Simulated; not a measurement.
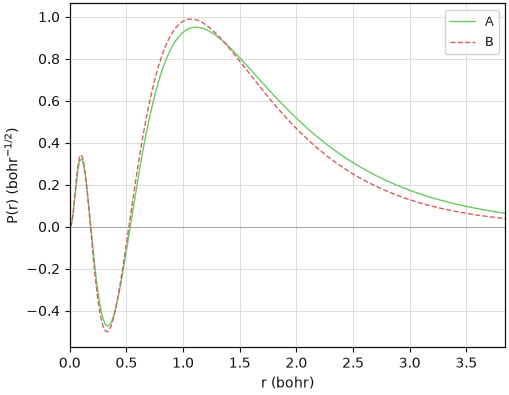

Two nuclei with the same 80 electrons, [Xe] 4f14 5d10 6s2, were computed: Pb²⁺; Tl⁺. Theory: scalar-relativistic Kohn-Sham, LB94 model potential, spin-unpolarised, spherical densities, finite nucleus (computed with the in-house radial solver).

The plot shows P(r) = r R(r) of the 5d orbital in both runs (large components where relativistic).

> Assign A and B.

A is Tl⁺ (⟨r⟩ = 1.37 bohr, eigenvalue −29.4 eV); B is Pb²⁺ (⟨r⟩ = 1.29 bohr, eigenvalue −45.2 eV). The larger nuclear charge pulls the orbital in.

Cost: of two timed runs behind this, the shorter took 4.4 s of wall time and the longer 4.8 s, on one thread (processor not recorded).
